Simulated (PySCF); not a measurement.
# C6H7Cl3OZr (Zr(C5H4OMe)Cl3): what the fields show

The calculation's input:

```
{"job": {"kind": "uv", "xc": "B3LYP", "basis": "def2-SVPD", "ip": false, "nstates": 10}, "charge": 0, "multiplicity": 1}
Zr    -0.360867     0.780827    -1.533835
C     -0.255009    -0.503646     0.678020
O     -0.079492    -1.823375     0.700766
C      1.246089    -2.297937     0.651077
C     -1.535887     0.100807     0.562130
C     -1.354626     1.507444     0.603174
C      0.029927     1.771101     0.672632
C      0.721400     0.525787     0.699861
H      1.754591    -1.966671    -0.270569
H      1.188465    -3.392540     0.657071
H      1.825051    -1.961211     1.527582
H     -2.476936    -0.441970     0.496161
H     -2.145999     2.253322     0.550854
H      0.498068     2.755173     0.689860
H      1.800024     0.399554     0.752980
Cl     1.866147     0.761402    -2.325970
Cl    -1.402367     2.651245    -2.516174
Cl    -1.374899    -1.102369    -2.517908
```

Run with:

```sh
OMP_NUM_THREADS=1 python probes_run.py task.json out
```

Geometry: PBE0-D3(BJ)/def2-SVP; core potentials replace the inner electrons of Zr.

Computed with PySCF, B3LYP/def2-SVPD, SCF density, gas phase, scalar-relativistic core potentials on the heavy atoms.

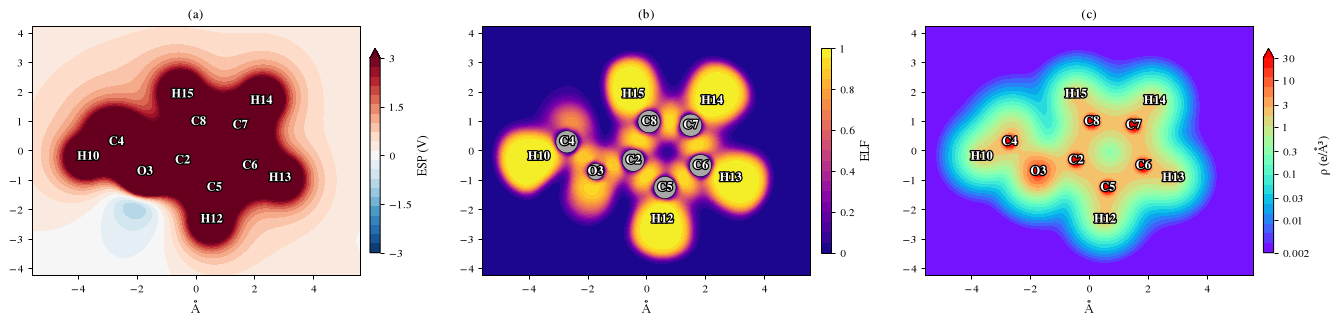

Figure 1. (a) electrostatic potential; (b) electron localisation function; (c) electron density on the plane of atoms C7, C8 and H15. Grey discs cover the atomic cores in the ELF map.

What do the fields say about this system?

- The plane passes through C, O and H nuclei.
- C–O (1.33 Å): ρ at the midpoint is about 2.5 e/Å³; the ELF peaks at about 0.90 between the atoms: a polar covalent bond.
- C–C (1.41 Å): ρ at the midpoint is about 2 e/Å³; the ELF peaks at about 0.95 between the atoms; localised, covalent bonding.
- C–H (1.09 Å): the density is about 2 e/Å³ at the midpoint; the ELF climbs to about 1 towards the hydrogen, as it does in any bond to H (a covalent bond by its length).
- C–O (1.41 Å): the density is about 2.1 e/Å³ at the midpoint, with its minimum of 1.7 e/Å³ about 0.5 Å from C; the ELF peaks at about 0.90 between the atoms: a polar covalent bond.
- The ELF also peaks beside O3, away from the bonds: lone-pair regions.
- In this plane, outside the dense part of the molecule, the potential is most negative (−1.0 V) near O3.

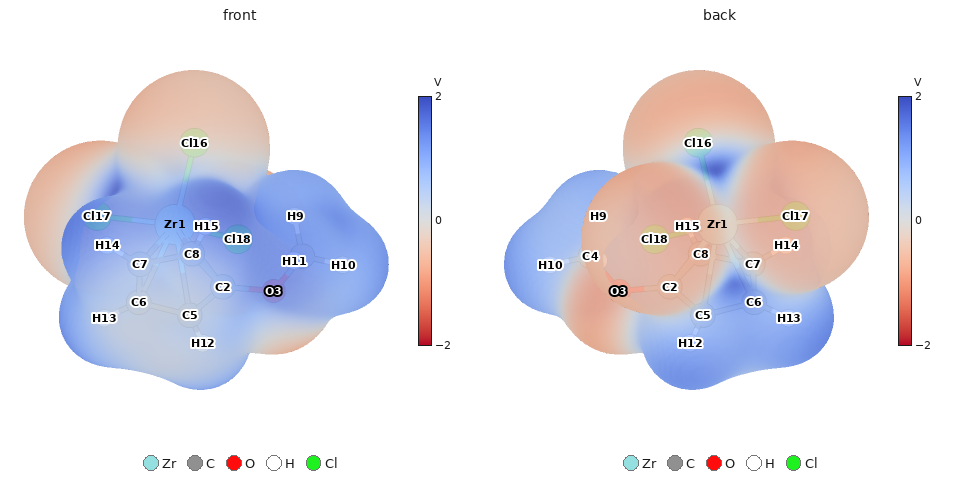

Figure 2. The electrostatic potential painted on the density surface at 0.002 e/bohr³, seen from the front and from behind; red is negative and blue positive.

Where is the surface potential most negative and most positive?

The most negative region (about −0.8 V) lies over O3, the most positive (about +1.6 V) over Zr1 and H15.

What dipole moment does the calculation give?

Its dipole moment is 4.74 D.

Run time: the TDDFT B3LYP/def2-SVPD run behind this (18 atoms in its input) took 5.6 min (wall time) on one thread of Intel Xeon at 2.5 GHz, with a peak memory of 1.6 GiB. The host was shared, so the time is rough.
